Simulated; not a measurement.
# CHOSi radical: geometry optimisation

Aim: relax CHOSi radical at this level.

The runs use an electronic-structure code; UKS PBE0-D4/def2-TZVP.

## 1. The system as given

SMILES `O=C=[SiH]`, 4 atoms, charge 0, spin multiplicity 2.

Atoms are counted from 1 here; the program's logs count them from 0.

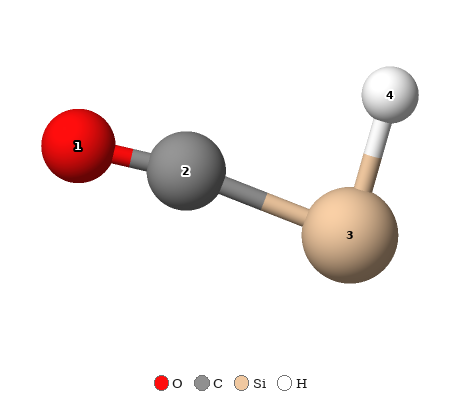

The starting geometry (oxygen red, carbon grey, silicon light orange, hydrogen white); atoms are numbered from 1 in the order of the file.

As a file:

```xyz
4

O    -0.0930   -0.1381    1.8189
C    -0.1884   -0.0111    0.6648
Si   -0.5999    0.2525   -1.1210
H     0.8812   -0.1032   -1.3627
```

## 2. Relaxation

input.yaml

```yaml
crystal:
  periodic: [false, false, false]
  atoms:
    - { symbol: O, position_ang: [-0.092981, -0.13814, 1.818891] }
    - { symbol: C, position_ang: [-0.188352, -0.011136, 0.66482] }
    - { symbol: Si, position_ang: [-0.599895, 0.252504, -1.120973] }
    - { symbol: H, position_ang: [0.881228, -0.103228, -1.362748] }
magnetization:
  spin_polarized: true
  initial_magnetization: 1
basis:
  gaussian: { orbitals: def2-TZVP }
hamiltonian:
  xc: pbe0
  dispersion: d4
output:
  forces: true
relax:
  f_tol: 0.003
  max_steps: 120
```

Command:

```sh
$ dft run input.yaml --threads 1 --pin off --max-ram 2048MiB --backend cpu --events-out ev --progress --plain --runs-dir out
```

What it wrote:

```text
Warning: RAYON_NUM_THREADS=1 ignored (pool sized by the plan → 1); use --threads N
The last accepted step is kept in <dir> (removed where the run ends without a failure and the disk answers)
Engine: dft, x86_64-unknown-linux-gnu
Functional definition: PBE0
  parameter a = 0.25
  parameter kappa = 0.804
  parameter beta = 0.06672455060314922
  exchange = (1 - a)*pbe_x(kappa = kappa, mu = beta*pi^2/3) + a*exact_x
  correlation = pbe_c(beta = beta)
643 factors; their error is unknown
mean field evaluation 1: about -10967.2577 eV, gradient 2.7e1 eV
mean field evaluation 2: about -10958.1914 eV, gradient 5.3e1 eV
mean field evaluation 4: about -10970.2899 eV, gradient 4.3e0 eV
mean field evaluation 8: about -10970.4434 eV, gradient 1.5e-1 eV
mean field evaluation 16: about -10970.4435 eV, gradient 2.0e-4 eV
mean field -10970.44351902 eV, -403.1563632904 hartree, gradient 7.1e-5 eV, S^2 0.756310; 0 other end points of the search recorded, 0 dependent functions left out
the calculation of the forces begins
reference -10970.44354285 eV, -403.1563641659 hartree; 15, 14 occupied and 90, 91 virtual orbitals, 643 factors
relax step   1: F+E_penalty+E_count = -10970.49820363 eV  Δ(F+E_penalty+E_count) = +0.000e0 eV  max|allowed force component| = 2.214e0 eV/Å  Δτ_max = 0.0000 Å  (33 SCF iters, accepted)
these checks for a lower state are left out or cut short: starts, cluster_reference, orbital_swaps, neighbouring_geometries, increment
643 factors; their error is unknown
mean field -10970.47302484 eV, -403.1574476090 hartree, gradient 1.5e-5 eV, S^2 0.756297; 0 other end points of the search recorded, 0 dependent functions left out
the calculation of the forces begins
reference -10970.47304868 eV, -403.1574484854 hartree; 15, 14 occupied and 90, 91 virtual orbitals, 643 factors
relax step   2: F+E_penalty+E_count = -10970.52789579 eV  Δ(F+E_penalty+E_count) = -2.969e-2 eV  max|allowed force component| = 2.226e-1 eV/Å  Δτ_max = 0.0268 Å  (38 SCF iters, accepted)
these checks for a lower state are left out or cut short: starts, cluster_reference, orbital_swaps, neighbouring_geometries, increment
643 factors; their error is unknown
mean field evaluation 32: about -10970.4741 eV, gradient 1.9e-5 eV
mean field -10970.47405626 eV, -403.1574855131 hartree, gradient 1.9e-5 eV, S^2 0.756288; 0 other end points of the search recorded, 0 dependent functions left out
the calculation of the forces begins
reference -10970.47408011 eV, -403.1574863896 hartree; 15, 14 occupied and 90, 91 virtual orbitals, 643 factors
relax step   3: F+E_penalty+E_count = -10970.52895036 eV  Δ(F+E_penalty+E_count) = -1.055e-3 eV  max|allowed force component| = 7.516e-2 eV/Å  Δτ_max = 0.0038 Å  (36 SCF iters, accepted)
these checks for a lower state are left out or cut short: starts, cluster_reference, orbital_swaps, neighbouring_geometries, increment
643 factors; their error is unknown
mean field -10970.47436130 eV, -403.1574967231 hartree, gradient 1.9e-5 eV, S^2 0.756283; 0 other end points of the search recorded, 0 dependent functions left out
the calculation of the forces begins
reference -10970.47438514 eV, -403.1574975994 hartree; 15, 14 occupied and 90, 91 virtual orbitals, 643 factors
relax step   4: F+E_penalty+E_count = -10970.52927531 eV  Δ(F+E_penalty+E_count) = -3.249e-4 eV  max|allowed force component| = 4.448e-2 eV/Å  Δτ_max = 0.0057 Å  (36 SCF iters, accepted)
these checks for a lower state are left out or cut short: starts, cluster_reference, orbital_swaps, neighbouring_geometries, increment
643 factors; their error is unknown
mean field -10970.47461394 eV, -403.1575060076 hartree, gradient 1.9e-5 eV, S^2 0.756284; 0 other end points of the search recorded, 0 dependent functions left out
the calculation of the forces begins
reference -10970.47463779 eV, -403.1575068839 hartree; 15, 14 occupied and 90, 91 virtual orbitals, 643 factors
relax step   5: F+E_penalty+E_count = -10970.52954809 eV  Δ(F+E_penalty+E_count) = -2.728e-4 eV  max|allowed force component| = 2.251e-2 eV/Å  Δτ_max = 0.0098 Å  (35 SCF iters, accepted)
these checks for a lower state are left out or cut short: starts, cluster_reference, orbital_swaps, neighbouring_geometries, increment
643 factors; their error is unknown
mean field -10970.47465640 eV, -403.1575075678 hartree, gradient 1.9e-5 eV, S^2 0.756287; 0 other end points of the search recorded, 0 dependent functions left out
the calculation of the forces begins
reference -10970.47468025 eV, -403.1575084442 hartree; 15, 14 occupied and 90, 91 virtual orbitals, 643 factors
relax step   6: F+E_penalty+E_count = -10970.52959034 eV  Δ(F+E_penalty+E_count) = -4.225e-5 eV  max|allowed force component| = 2.274e-3 eV/Å  Δτ_max = 0.0041 Å  (36 SCF iters, accepted)
643 factors; their error is unknown
mean field evaluation 64: about -10970.4746 eV, gradient 3.9e-2 eV
mean field -10970.47465640 eV, -403.1575075678 hartree, gradient 2.4e-5 eV, S^2 0.756287; 1 other end points of the search recorded, 0 dependent functions left out
the calculation of the forces begins
reference -10970.47468025 eV, -403.1575084442 hartree; 15, 14 occupied and 90, 91 virtual orbitals, 643 factors
Total energy: -10970.52961419 eV, -403.1595272293 hartree
Atom 0 at    -0.071491    -0.140422     1.783233 Å, force     0.000340    -0.000216     0.001395 eV/Å
Atom 1 at    -0.199826    -0.007363     0.654895 Å, force    -0.000852     0.000427    -0.002274 eV/Å
Atom 2 at    -0.597964     0.251969    -1.120381 Å, force    -0.000426    -0.000005     0.001247 eV/Å
Atom 3 at     0.869281    -0.104185    -1.317757 Å, force     0.000938    -0.000206    -0.000368 eV/Å
Dipole moment:     0.035870    -0.006750    -0.026828 e Å
```

It took 12 s on 1 thread of Intel Xeon 6975P-C (Granite Rapids), shared host; peak memory 0.19 GiB.

Step by step:

| step | energy from step 1 (eV) | largest force component (eV/Å) |
| --- | --- | --- |
| 1 | 0.0000 | 2.2141 |
| 2 | -0.0297 | 0.2226 |
| 3 | -0.0307 | 0.0752 |
| 4 | -0.0311 | 0.0445 |
| 5 | -0.0313 | 0.0225 |
| 6 | -0.0314 | 0.0023 |

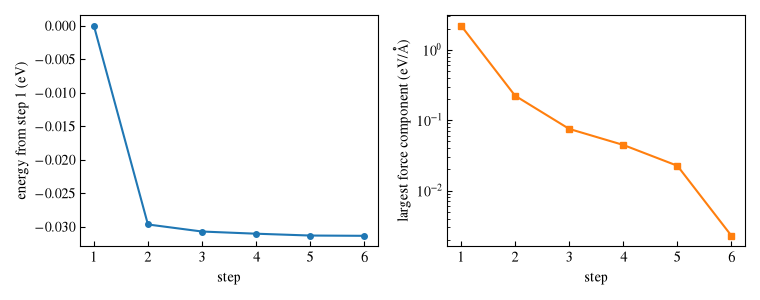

Energy and largest force along the relaxation.

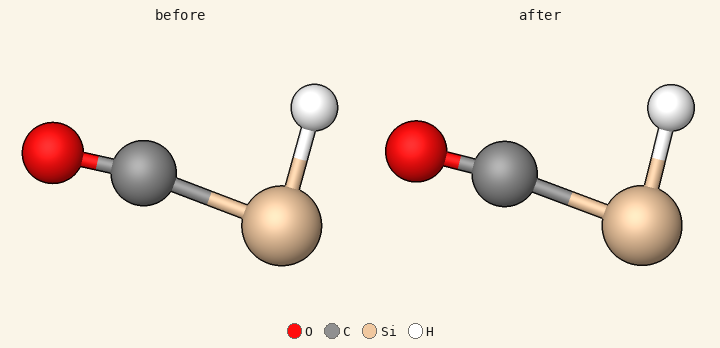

The geometry before (left) and after (right).

Bonds that changed most:

| bond | before (Å) | after (Å) | change (Å) |
| --- | --- | --- | --- |
| O1–C2 | 1.165 | 1.143 | -0.022 |
| Si3–H4 | 1.542 | 1.523 | -0.020 |
| C2–Si3 | 1.851 | 1.838 | -0.014 |

## 3. Summary of results

```
             quantity      value
        energy gained  0.0314 eV
root mean square move    0.032 Å
        dipole moment     0.22 D
```

In words: Bond lengths: O1–C2 1.143 Å, C2–Si3 1.838 Å, Si3–H4 1.523 Å. Angles: O1–C2–Si3 173.7°, C2–Si3–H4 83.3°. No frequencies were computed here.
